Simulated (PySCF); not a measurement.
## Electronic structure of C₃H₆N₂ (SMILES CN(C)C#N) in real space

The calculation's input:

```
{"job": {"kind": "uv", "xc": "PBE0", "basis": "def2-SVPD", "ip": true}, "charge": 0, "multiplicity": 1}
C      0.940666    -0.883371     0.244822
N      0.073219     0.275532     0.208437
C     -1.288594     0.081037    -0.244490
C      0.623511     1.477943     0.071305
N      1.102126     2.536186    -0.016669
H      1.900177    -0.612366     0.703554
H      0.473830    -1.669752     0.857575
H      1.135288    -1.292895    -0.763908
H     -1.857004     1.010658    -0.114033
H     -1.337633    -0.218298    -1.307957
H     -1.765622    -0.704630     0.361367
```

Run with:

```sh
OMP_NUM_THREADS=1 python probes_run.py task.json out
```

Geometry: PBE0-D3(BJ)/def2-SVP.

Method: PBE0/def2-SVPD, SCF density, gas phase in PySCF.

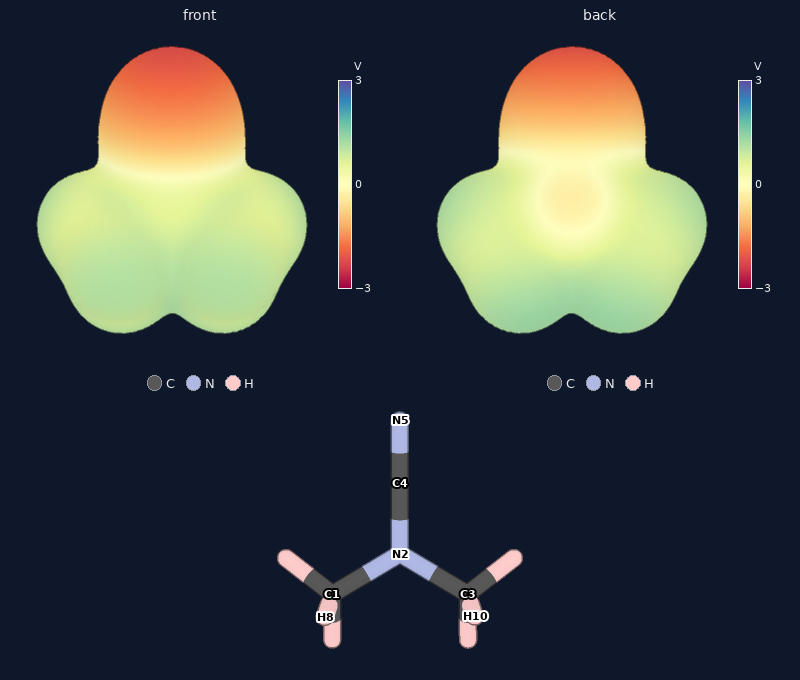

Figure 1. The molecular electrostatic potential painted on the density surface at 0.002 e/bohr³, seen from the front and from behind; the colour scale runs from red (negative) to blue (positive). The bare structure is drawn below in the same view.

> Where is the surface potential most negative and most positive?

The most negative region (about −2.1 V) lies over N5, the most positive (about +1.3 V) over H7 and H11. N5 is a likely acceptor of a hydrogen bond.

> What dipole moment does the calculation give?

Its dipole moment is 4.97 D.

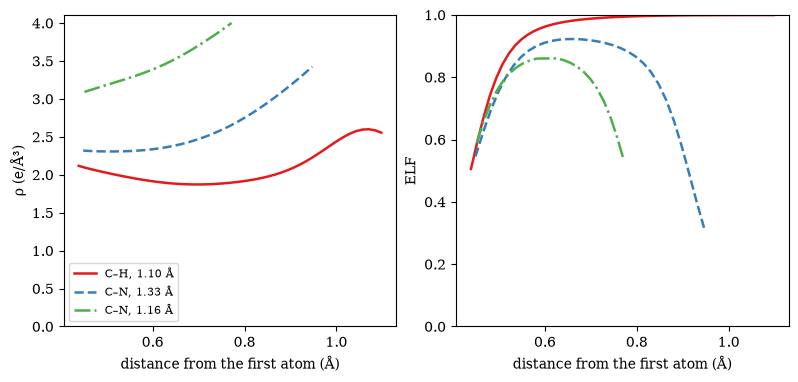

Figure 2. Electron density and electron localisation function along straight lines between neighbouring atoms. The curves leave out the atomic cores.

> What can be read from the curves?

C–H (1.10 Å): the density is about 2 e/Å³ at the midpoint; the ELF climbs to about 1 towards the hydrogen, as it does in any bond to H; a covalent bond by its length.
C–N (1.33 Å): ρ at the midpoint is about 2.4 e/Å³; the ELF peaks at about 0.90 between the atoms, as expected for localised, covalent bonding.
C–N (1.16 Å): ρ at the midpoint is about 3.3 e/Å³; the ELF peaks at about 0.85 between the atoms (a multiple bond).

The TDDFT PBE0/def2-SVPD run behind this (11 atoms in its input) took 27 s of wall time on one thread of Arm Neoverse V2, with a peak memory of 0.57 GiB. The host was shared, so the time is rough.
